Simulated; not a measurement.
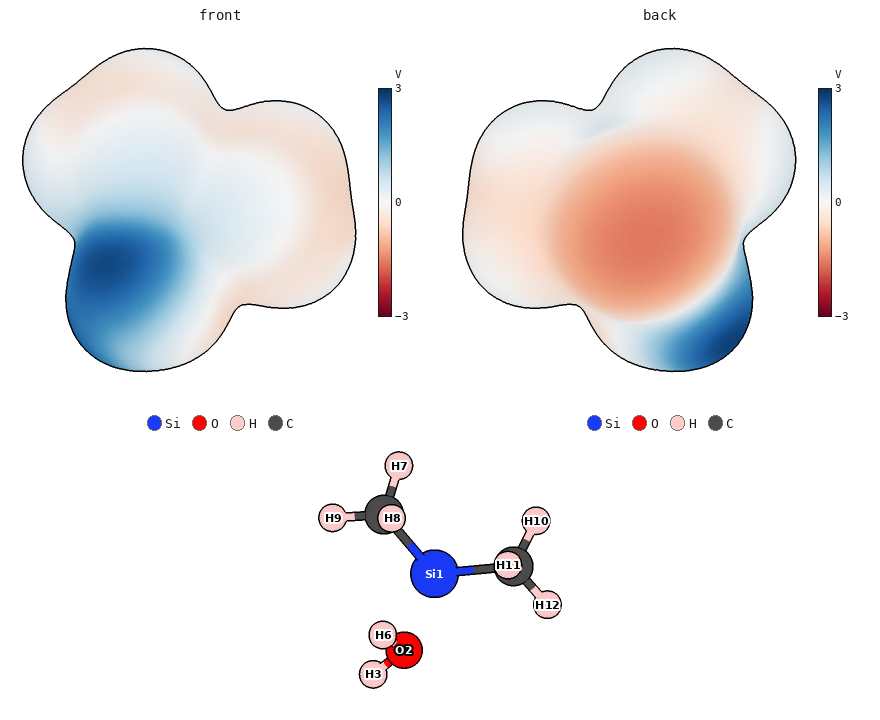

Figure 1: C$_{2}$H$_{6}$Si···H$_{2}$O. The electrostatic potential painted on the density surface at 0.001 e/bohr³, seen from the front and from behind; red is negative and blue positive. The bare structure is drawn below in the same view.

The product side of a reaction path; geometry: PBE0-D4/def2-TZVP.

Computed with RKS PBE0-D4/def2-TZVPP.

```xyz
12

Si   -0.8461    0.5677    0.3976
O    -1.1116   -1.4591   -0.0539
H    -1.7791   -1.7932    0.5552
C     0.8331    0.1776    1.2412
C    -0.1969    0.9325   -1.3586
H    -0.3012   -1.9649    0.0925
H     1.3486    1.1313    1.4094
H     1.5126   -0.4375    0.6348
H     0.7158   -0.2850    2.2255
H     0.2460    1.9364   -1.3436
H     0.5806    0.2411   -1.7029
H    -1.0019    0.9531   -2.0972
```

Question: Describe the electrostatic potential map.

Answer: The most negative region (about −1.6 V) lies over Si1, the most positive (about +2.7 V) over H3 and H6.

Timing: the PBE0-D4/def2-TZVPP run behind this (12 atoms in its input) took 2.5 s (wall time) on 4 threads of Arm Neoverse V1. Command: `dft run in.yaml --threads 4 --pin off --events-out ev --progress --plain --max-ram 9574MiB`. The host was shared, so the time is rough. The program was a development build.
